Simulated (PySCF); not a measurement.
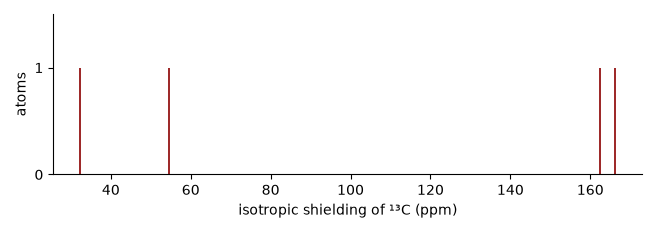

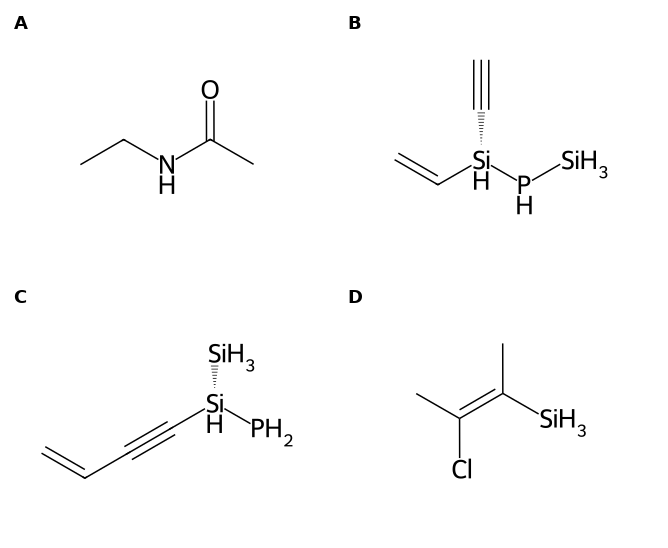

The sticks are computed shieldings of one of the molecules, for one fixed geometry (GFN2-xTB) with near-equal lines merged to their mean. Low shielding means a high chemical shift. Method: GIAO PBE0/pcSseg-1 NMR shielding, non-relativistic, gas phase (PySCF 2.14.0).

Which molecule gives this pattern?

Answer. D, `C/C([SiH3])=C(\C)Cl`. Its 4 C atoms give lines at 32.3, 54.5, 162.4, 166.3 ppm.

The geometry is semi-empirical. Around P, Si such bond lengths and angles can be off by a tenth of an ångström or more and by several degrees, and values that hang on the shape move with them.

Cost: 4 timed runs behind this (PBE0/pcSseg-1 NMR shielding; inputs of 15 to 16 atoms) took 7.3 to 44 s of wall time each, on one thread of various AMD EPYC and Arm Neoverse processors. The hosts were shared with other jobs.
